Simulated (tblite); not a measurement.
Run report: C₂H₇BOSi, frequency calculation

C₂H₇BOSi, computed with GFN2-xTB, R-SCC (tblite 0.8.0).

The geometry was optimised with GFN2-xTB.

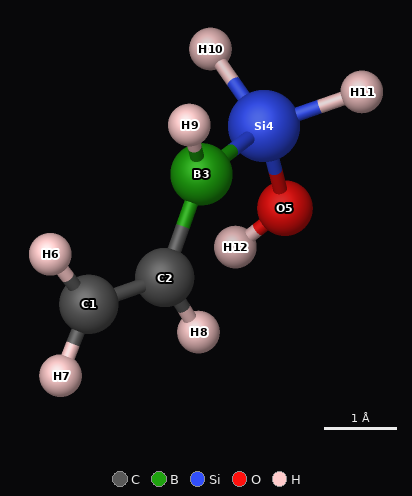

*The structure as given in the input (ball-and-stick view, seen at a tilt; atoms are numbered from 1 in the order of the input).*

**Input file (run.py)**
```python
# GFN2-xTB harmonic vibrations
import json
import numpy as np
from tblite.interface import Calculator
from tblite.interface import symbols_to_numbers
from ase.data import atomic_masses

symbols = list(map(str, np.loadtxt("molecule.xyz", skiprows=2, usecols=0, dtype=str, ndmin=1)))
numbers = np.array(symbols_to_numbers(symbols))
positions = np.loadtxt("molecule.xyz", skiprows=2, usecols=(1, 2, 3), ndmin=2) / 0.52917721

tb = Calculator("GFN2-xTB", numbers, positions, charge=0, uhf=0)
tb.set("verbosity", 0)
tb.set("accuracy", 0.01)
res = tb.singlepoint()
h = 0.005  # bohr
n = positions.size
H, D = np.zeros((n, n)), np.zeros((n, 3))
for a in range(n):
    g, d = [], []
    for sign in (1, -1):
        x = positions.ravel().copy()
        x[a] += sign * h
        tb.update(x.reshape(-1, 3))
        y = tb.singlepoint()
        g.append(y.get('gradient').ravel())
        d.append(y.get('dipole'))
    H[a], D[a] = (g[0] - g[1]) / (2 * h), (d[0] - d[1]) / (2 * h)
mass = np.repeat(atomic_masses[numbers], 3)
H = (H + H.T) / 2 / np.sqrt(np.outer(mass, mass))
# project out translations and rotations
com = positions - atomic_masses[numbers] @ positions / atomic_masses[numbers].sum()
T = [np.tile(v, len(numbers)) for v in np.eye(3)] + [np.cross(com, v).ravel() for v in np.eye(3)]
U, sv, _ = np.linalg.svd((np.array(T) * np.sqrt(mass)).T)
Q = U[:, (sv > 1e-3 * sv.max()).sum():]
w, V = np.linalg.eigh(Q.T @ H @ Q)
freq = np.sign(w) * np.sqrt(np.abs(w)) * 5140.487
inten = (((Q @ V).T / np.sqrt(mass)) @ D) ** 2
inten = inten.sum(axis=1) * 974.88
print(f"E = {res.get('energy'):.8f} Eh, max gradient {np.abs(res.get('gradient')).max():.2e} Eh/bohr")
print("mode   frequency/cm^-1   IR/(km/mol)")
for i, (v, s) in enumerate(zip(freq, inten), 1):
    print(f"{i:4d} {v:14.2f} {s:14.3f}")
zpe = freq[freq > 0].sum() / 2 / 219474.63
print(f"imaginary modes: {(freq < -10).sum()}, zero-point energy {zpe:.6f} Eh = {zpe * 2625.4996:.4f} kJ/mol")
out = {k: np.asarray(res.get(k)).tolist() for k in ("energy", "gradient", "charges", "dipole", "orbital-energies", "orbital-occupations")}
out.update(symbols=symbols, positions=(positions * 0.529177210903).tolist(), frequencies=freq.tolist(), intensities=inten.tolist(), zpe=zpe)
json.dump(out, open("results.json", "w"))
```

**File molecule.xyz**
```
12
start geometry
C     -0.435874     2.099499     1.099307
C     -0.472478     0.802474     0.786367
B      0.766541    -0.029159     0.389894
Si     0.630226    -1.523638    -0.874375
O     -0.914714    -1.902532    -1.287389
H      0.497721     2.638276     1.143589
H     -1.323875     2.684430     1.289681
H     -1.457068     0.342001     0.743489
H      1.799604     0.276952     0.855307
H      1.376617    -1.300999    -2.132379
H      1.039204    -2.834817    -0.358698
H     -1.505893    -1.252480    -1.654791
```

Run as:
```bash
python run.py
```

**Log**
```
E = -14.85965206 Eh, max gradient 3.01e-05 Eh/bohr
mode   frequency/cm^-1   IR/(km/mol)
   1          47.87          3.474
   2          63.39          2.876
   3         116.34          1.954
   4         220.22        117.887
   5         274.29         14.564
   6         312.26         20.383
   7         368.34         22.308
   8         476.98          4.531
   9         631.41         14.949
  10         661.19         39.311
  11         677.51         23.093
  12         756.37         41.651
  13         795.03        211.890
  14         808.86        497.663
  15         856.69        152.430
  16         917.57         27.497
  17         924.40          7.824
  18        1035.98         12.841
  19        1069.94          3.192
  20        1089.49         17.660
  21        1303.69          0.437
  22        1413.97          2.763
  23        1627.26         24.835
  24        2117.10        438.394
  25        2228.52        298.515
  26        2622.14        115.661
  27        2995.31         47.929
  28        3069.21         35.712
  29        3099.06         45.102
  30        3685.53          4.828
imaginary modes: 0, zero-point energy 0.082620 Eh = 216.9185 kJ/mol
```

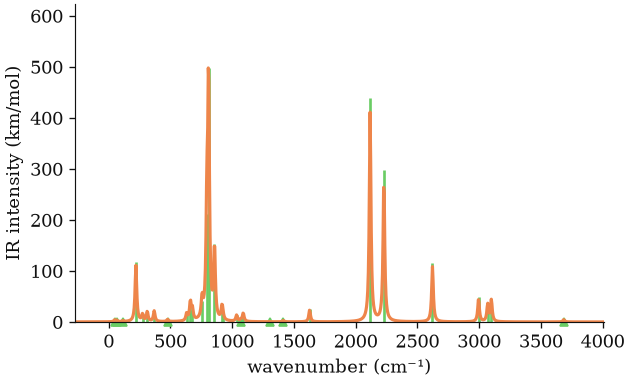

*Harmonic infrared spectrum, unscaled: sticks (degenerate modes added up, dark ones marked on the axis) with a Lorentzian envelope of 16 cm⁻¹ full width, scaled to the tallest stick.*

30 modes from 48 to 3686 cm⁻¹, none imaginary. The strongest line is at 809 cm⁻¹ (498 km/mol).

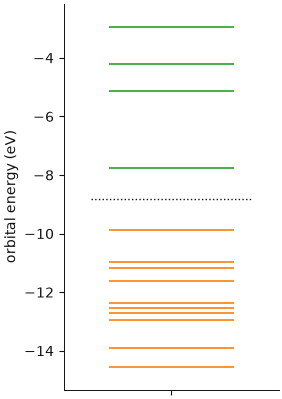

*Orbital energies near the frontier; the dotted line parts filled from empty levels, and levels within 0.02 eV of each other stand side by side.*

Highest filled −9.88 eV, lowest empty −7.78 eV, 2.10 eV apart.

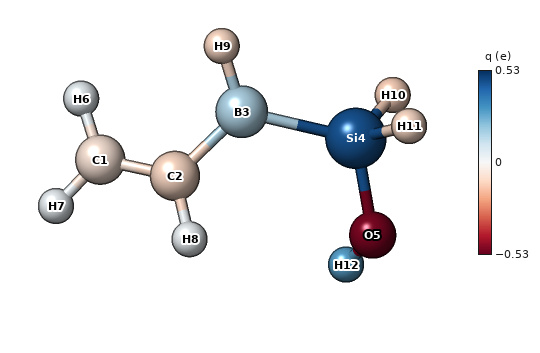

*Mulliken charges, as the colour of each atom (ball-and-stick view, seen at a tilt; atoms are numbered from 1 in the order of the input).*

By element: C −0.11 to −0.07, B +0.16, Si +0.46, O −0.50 and H −0.12 to +0.29 e.

**Results in brief**

```csv
quantity,value
outcome,converged
total energy,−14.859652 hartree
basis functions,32
largest force,0.002 eV/Å
HOMO,−9.88 eV
LUMO,−7.78 eV
zero-point energy,0.082620 hartree
dipole moment,2.58 D
"wavenumbers, lowest and highest",48 and 3686 cm⁻¹
hardware,"1 thread of Intel Xeon @ 2.70GHz, 189 GiB of memory available, shared host"
wall time,1.1 s
peak memory,0.067 GiB
```
